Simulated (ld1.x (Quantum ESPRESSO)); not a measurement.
# Tb: generating and testing a PAW potential, part 2 of 2

Aim: build the potential from the settings below, then test how well it stands in for the atom: other configurations, scattering, ghost states and the plane-wave cutoff that it needs.

ld1.x (Quantum ESPRESSO) 7.5; PBE, scalar-relativistic. The steps go on from the part before.

**3. Transferability test**

File Tb.test.in:

```
 &input
   title='Tb', zed=65., rel=1, dft='PBE', iswitch=2,
   config='[Xe] 4f9 5d0 6s1 6p0'
 /
 &test
   file_pseudo='Tb.UPF', nconf=8,
   configts(1)='4f9 5s2 5p6 5d0 6s1 6p0',
   configts(2)='4f9 5s2 5p6 5d0 6s2 6p0',
   configts(3)='4f9 5s2 5p6 5d0 6s0 6p0',
   configts(4)='4f8 5s2 5p6 5d0 6s0 6p0',
   configts(5)='4f7 5s2 5p6 5d0 6s0 6p0',
   configts(6)='4f9 5s2 5p6 5d0 6s1 6p1',
   configts(7)='4f9 5s1 5p6 5d0 6s2 6p0',
   configts(8)='4f9 5s2 5p5 5d0 6s2 6p0'
 /
```

The run is started by

```console
$ ld1.x < Tb.test.in > Tb.test.out
```

Tb.test.out, the pseudopotential blocks:

```text
     ---------------------- Testing the pseudopotential ----------------------

     Tb
     scalar relativistic calculation

     atomic number is 65.00   valence charge is 19.00
     dft =SLA  PW   PBX  PBC   lsd =0 sic =0 latt =0  beta=0.20 tr2=1.0E-14
     mesh =1263 r(mesh) =  99.54529 xmin = -7.00 dx = 0.01250

     n l     nl             e AE (Ry)        e PS (Ry)    De AE-PS (Ry)
     4 3     4F   1( 9.00)       -0.68946       -0.68950        0.00005
     1 0     5S   1( 2.00)       -3.96157       -3.96155       -0.00002
     2 1     5P   1( 6.00)       -2.29533       -2.29534        0.00001
     3 2     5D   1( 0.00)       -0.51132       -0.51134        0.00001
     2 0     6S   1( 1.00)       -0.64230       -0.64229       -0.00001
     3 1     6P   1( 0.00)       -0.39677       -0.39677       -0.00000

     eps = 7.4E-16  iter = 10

     Etot =  -23417.437082 Ry,  -11708.718541 Ha, -318610.462666 eV
     Etotps =  -728.022068 Ry,    -364.011034 Ha,   -9905.244838 eV

     Ekin =     492.476600 Ry,     246.238300 Ha,    6700.485486 eV
     Encl =    -944.872869 Ry,    -472.436435 Ha,  -12855.650297 eV
     Ehrt =     235.839632 Ry,     117.919816 Ha,    3208.761659 eV
     Ecxc =    -511.465430 Ry,    -255.732715 Ha,   -6958.841686 eV
     (Ecc =    -101.669502 Ry,     -50.834751 Ha,   -1383.284047 eV)

     ---------------------- End of pseudopotential test ----------------------

     ---------------------- Testing the pseudopotential ----------------------

     Tb
     [...]
     n l     nl             e AE (Ry)        e PS (Ry)    De AE-PS (Ry)
     4 3     4F   1( 9.00)       -0.22265       -0.23312        0.01047  !
     1 0     5S   1( 2.00)       -3.48997       -3.48729       -0.00268
     2 1     5P   1( 6.00)       -1.82491       -1.82802        0.00311
     3 2     5D   1( 0.00)       -0.09556       -0.09753        0.00198
     2 0     6S   1( 2.00)       -0.27228       -0.27162       -0.00065
     3 1     6P   1( 0.00)       -0.08613       -0.08619        0.00006

     eps = 1.3E-15  iter = 20

     Etot =  -23417.890058 Ry,  -11708.945029 Ha, -318616.625721 eV
     Etotps =  -728.474711 Ry,    -364.237356 Ha,   -9911.403367 eV
     dEtot_ae =      -0.452976 Ry
     dEtot_ps =      -0.452644 Ry,   Delta E=      -0.000333 Ry

     [...]
     ---------------------- End of pseudopotential test ----------------------

     ---------------------- Testing the pseudopotential ----------------------

     Tb
     [...]
     n l     nl             e AE (Ry)        e PS (Ry)    De AE-PS (Ry)
     4 3     4F   1( 9.00)       -1.23653       -1.21677       -0.01976  !
     1 0     5S   1( 2.00)       -4.51437       -4.52237        0.00800  !
     2 1     5P   1( 6.00)       -2.84375       -2.84007       -0.00367
     3 2     5D   1( 0.00)       -0.99868       -0.99500       -0.00368
     2 0     6S   1( 0.00)       -1.05344       -1.05940        0.00595  !
     3 1     6P   1( 0.00)       -0.73916       -0.74360        0.00444

     eps = 6.4E-15  iter = 23

     Etot =  -23416.590081 Ry,  -11708.295041 Ha, -318598.938631 eV
     Etotps =  -727.172668 Ry,    -363.586334 Ha,   -9893.688169 eV
     dEtot_ae =       0.847001 Ry
     dEtot_ps =       0.849400 Ry,   Delta E=      -0.002399 Ry

     [...]
     ---------------------- End of pseudopotential test ----------------------
```

5 tests gave no usable energy difference (4f8 5s2 5p6 5d0 6s0 6p0; 4f7 5s2 5p6 5d0 6s0 6p0; 4f9 5s2 5p6 5d0 6s1 6p1; 4f9 5s1 5p6 5d0 6s2 6p0; others); the test run stopped with "negative rho".

Energies count from the reference configuration 4f9 5s2 5p6 5d0 6s1 6p0; the error is all-electron less pseudo.

```tsv
valence configuration	charge	ΔE all-electron (eV)	error AE − PS (meV)
4f9 5s2 5p6 5d0 6s2 6p0	0	-6.163	-4.5
4f9 5s2 5p6 5d0 6s0 6p0	+2	11.524	-33
```

**4. Does it scatter like the atom?**

Taken from the files of the generation run. The phase is arctan(r·u′/u) with u = r·R, unwrapped, with energies in Ry. A pole is an energy at which the radial function vanishes at the test radius. The pseudo phase is shifted by a multiple of π to meet the all-electron one at the reference energy. Levels narrower than the energy grid can be missing from the poles. Left out: p, where the overlap operator is not positive , so their phases aren't trusted. The last column is the largest difference on the grid between −1 and +1 Ry.

| channel | radius (bohr) | reference (Ry) | poles AE | poles PS | window around the reference with phases within 0.05 rad (Ry) | largest difference near zero (rad) |
| --- | --- | --- | --- | --- | --- | --- |
| s | 3.14 | -0.64 | -3.94, 1.39 | -3.94, 1.40 | below 4.0 | 0.000 |
| d | 3.14 | -0.51 | 0.08, 4.70 | 0.07, 4.52 | the whole range | 0.005 |
| f | 3.14 | -0.69 | -0.67, 2.62 | -0.67, 2.62 | the whole range | 0.000 |

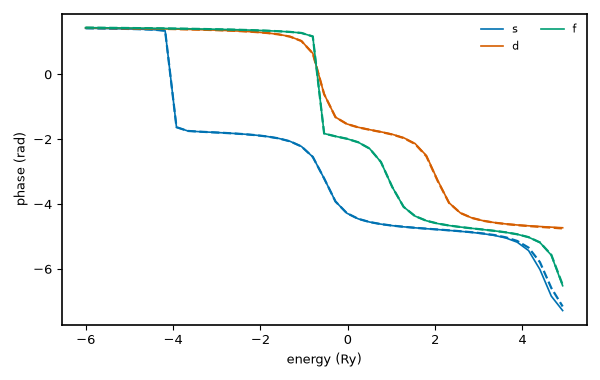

Phases by channel: all-electron solid, pseudo dashed.

**5. Cutoff and ghost test in a Bessel basis**

A separate test, outside the generator: the pseudo-atom's Hamiltonian at the reference potential is diagonalised in spherical Bessel functions j_l(qr) that vanish at 20 bohr, with q² up to the cutoff.

No cutoffs are read. The overlap operator is not positive in p (lowest eigenvalue -0.041), so the test is not defined there. The ghost test is not conclusive.

**6. What came out**

What follows sums up all 2 parts.

```
                                                quantity                                                    value
                                                 cutoffs                                           not determined
                                            bound ghosts                                           not determined
                            largest test error (AE − PS)  -33 meV, for 4f9 5s2 5p6 5d0 6s0 6p0 (5 tests unsolved)
largest phase difference near zero energy, channels read                                                0.005 rad
         lowest eigenvalue of the overlap (Bessel basis)                                               -0.041 (p)
```

The overlap operator is not positive definite in p, so a plane-wave run would break down once the basis is large enough. By total energies transferability is fair where solved: the largest error is 33 meV on 11.5 eV, for 4f9 5s2 5p6 5d0 6s0 6p0. The test run broke off, so later configurations gave nothing; the verdict rests on few tests. No cutoffs are read. Ghosts could not be judged. Near zero energy the phases of the channels with partial waves that could be evaluated agree within 0.005 rad.

Time and hardware: the run behind this took 2.8 s (wall time) on one thread (processor not recorded).
